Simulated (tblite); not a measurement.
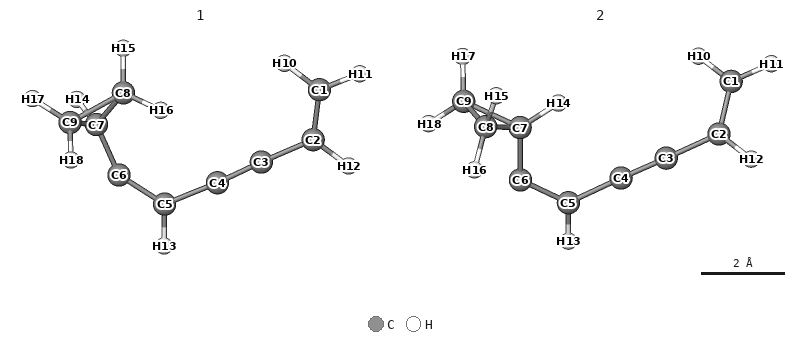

Two geometries of C9H9 (multiplicity 2), drawn at one scale. One is the start of a relaxation, the other its converged end. Style: ball-and-stick. Shown at a tilt.

All numbers below come from tblite, GFN2-xTB geometry optimisation, gas phase. 

Question: Which of the two is the end point?

Answer: Structure 1 is the relaxed one. H16 moves most after the best rigid fit: 2.62 Å. Largest moves by element: H 2.62 Å, C 1.46 Å. Some distances before and after: C6–C7 1.482 → 1.419 Å, C8–H16 1.122 → 1.079 Å, C8–H15 1.110 → 1.079 Å, C1–H10 1.102 → 1.078 Å. Among the angles between lasting bonds that change: C5–C6–C7 119.7° → 144.5°, C6–C7–C9 111.9° → 119.8°, C6–C7–H14 121.1° → 114.1°. Groups turn about C6–C7 by about 105°. The energy falls by 18.7 kcal/mol in 195 geometry steps.

Run time: the GFN2-xTB geometry optimisation behind this (18 atoms in its input) needed 2.3 s (wall time) on one thread of AMD EPYC, with a peak memory of 0.18 GiB. The host was shared with other jobs.
